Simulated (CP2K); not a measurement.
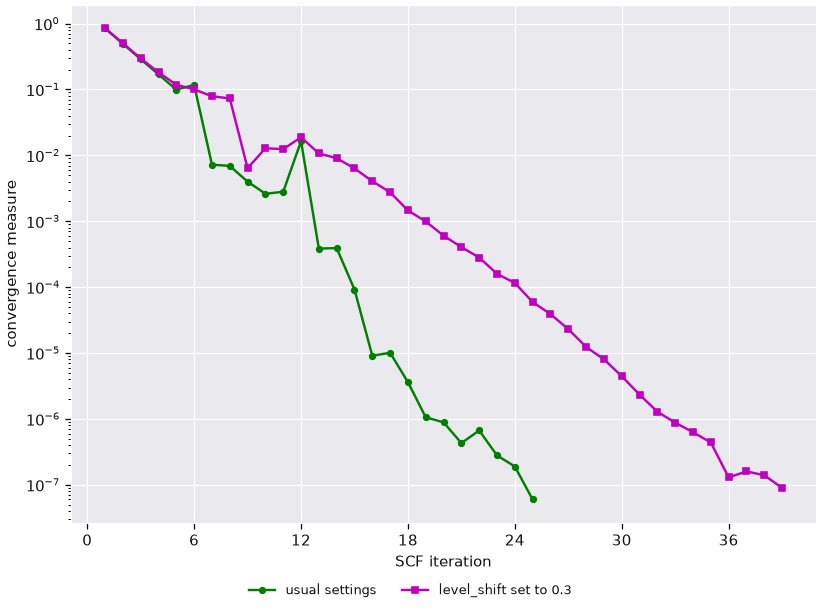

Two SCF runs that differ in one setting.
- system: CH3AlClN (SMILES [Cl][Al]1[CH2][NH]1)
- method: RHF PM3 (CP2K 2026.2)

Which runs converged, and in how many iterations?

“usual settings” converged in 25 iterations. “level_shift set to 0.3” converged in 39 iterations. A level shift pushes the empty orbitals up, which shortens each step: safer, but slower. Both end at the same energy within 1 meV.

Cost: of two timed runs behind this (inputs of 7 atoms), the shorter took 0.45 s of wall time and the longer 0.49 s, on one thread of Arm Neoverse N1. The hosts were shared with other jobs.
